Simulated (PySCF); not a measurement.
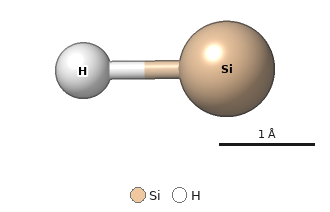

**Figure 1.** The structure (ball-and-stick view, seen on its broad side). Bond lengths as drawn: H–Si 1.52 Å.

# Run report: SiH, polarizability calculation

SiH, multiplicity 2, computed with HF/aug-cc-pVDZ, UHF (PySCF 2.14.0).

The geometry comes from this level: GFN2-xTB.

**Input (job.py)**
```python
import numpy
from pyscf import gto
from pyscf.prop.polarizability import uhf

mol = gto.M(
    atom='''
Si     0.000000     0.000000     0.000000
H      0.000000     0.000000     2.865883
''',
    max_memory=1860,
    spin=1,
    verbose=4,
    unit='bohr',
    basis='aug-cc-pvdz',
    charge=0,
)

myscf = mol.UHF()
myscf.conv_tol = 0.001
myscf.kernel()

energy = myscf.e_tot
print('E(%s) = %.9f' % ('HF', energy))
pol = uhf.Polarizability(myscf)
alpha = pol.polarizability()
print('isotropic polarizability %.4f bohr^3' % (numpy.trace(alpha) / 3))
alpha_w = pol.polarizability_with_freq(freq=0.0774)
beta = pol.hyper_polarizability()
```

Launched with:
```bash
OMP_NUM_THREADS=1 python job.py
```

**Output**
```
PySCF version 2.14.0

[INPUT] num. atoms = 2
[INPUT] num. electrons = 15
[INPUT] charge = 0
[INPUT] spin (= nelec alpha-beta = 2S) = 1
[INPUT] symmetry False subgroup None
[INPUT] Mole.unit = bohr
[INPUT] Symbol           X                Y                Z      unit          X                Y                Z       unit  Magmom
[INPUT]  1 Si     0.000000000000   0.000000000000   0.000000000000 AA    0.000000000000   0.000000000000   0.000000000000 Bohr   0.0
[INPUT]  2 H      0.000000000000   0.000000000000   1.516559972763 AA    0.000000000000   0.000000000000   2.865883000000 Bohr   0.0

nuclear repulsion = 4.8850563683165
number of shells = 13
number of NR pGTOs = 61
number of NR cGTOs = 36
basis = aug-cc-pvdz
ecp = {}

******** <class 'pyscf.scf.uhf.UHF'> ********
method = UHF
initial guess = minao
damping factor = 0
level_shift factor = 0
DIIS = <class 'pyscf.scf.diis.CDIIS'>
diis_start_cycle = 1
diis_space = 8
diis_damp = 0
SCF conv_tol = 0.001
SCF conv_tol_grad = None
SCF max_cycles = 50
direct_scf = True
direct_scf_tol = 1e-13
number electrons alpha = 8  beta = 7
Set gradient conv threshold to 0.0316228
init E= -289.141362391916

WARN: alpha nocc = 8  HOMO -0.0662538634608296 >= LUMO -0.0662538634608278

  beta  nocc = 7  HOMO = -0.253157048296196  LUMO = -0.0662538634608296

WARN: HOMO -0.0662538634608296 >= LUMO -0.0662538634608296

cycle= 1 E= -289.409837640316  delta_E= -0.268  |g|= 0.108  |ddm|= 0.723
  alpha nocc = 8  HOMO = -0.295514461167066  LUMO = 0.00783717539349382
  beta  nocc = 7  HOMO = -0.38962388556301  LUMO = -0.0209236098819119
  HOMO = -0.295514461167  LUMO = -0.0209236098819  gap/eV = 7.47200
cycle= 2 E= -289.427487632831  delta_E= -0.0176  |g|= 0.0344  |ddm|= 0.217
  alpha nocc = 8  HOMO = -0.2871201941165  LUMO = 0.0301696524256601
  beta  nocc = 7  HOMO = -0.364746728810683  LUMO = 0.00184416837604573
  HOMO = -0.287120194117  LUMO = 0.00184416837605  gap/eV = 7.86312
cycle= 3 E= -289.429736868487  delta_E= -0.00225  |g|= 0.0142  |ddm|= 0.0853
  alpha nocc = 8  HOMO = -0.294028264315432  LUMO = 0.0325871908320172
  beta  nocc = 7  HOMO = -0.364749692135459  LUMO = 0.00244710587526198
  HOMO = -0.294028264315  LUMO = 0.00244710587526  gap/eV = 8.06751
cycle= 4 E= -289.430264626253  delta_E= -0.000528  |g|= 0.00409  |ddm|= 0.0477
  alpha nocc = 8  HOMO = -0.294984061644836  LUMO = 0.0325147243740549
  beta  nocc = 7  HOMO = -0.365211288812638  LUMO = 0.00214277236857452
  HOMO = -0.294984061645  LUMO = 0.00214277236857  gap/eV = 8.08523
Extra cycle  E= -289.430299212528  delta_E= -3.46e-05  |g|= 0.00236  |ddm|= 0.00788
converged SCF energy = -289.430299212528  <S^2> = 0.7675869  2S+1 = 2.0175102
E(HF) = -289.430299213
Isotropic polarizability 36.1783846473
Polarizability anisotropy 8.2030779477
isotropic polarizability 36.1784 bohr^3
```

**Summary**

| quantity | value |
| --- | --- |
| outcome | converged |
| total energy | −289.430299 hartree |
| basis functions | 36 |
| ⟨S²⟩ | 0.768 |
| dipole moment | 0.28 D |
| hardware | 1 thread of AMD EPYC (Zen 5), 16 GiB of memory available, shared host |
| wall time | 0.56 s |
| peak memory | 0.12 GiB |

**Notes**

The record of the run, not the program, notes: logged alpha LUMO and gap are faulty.
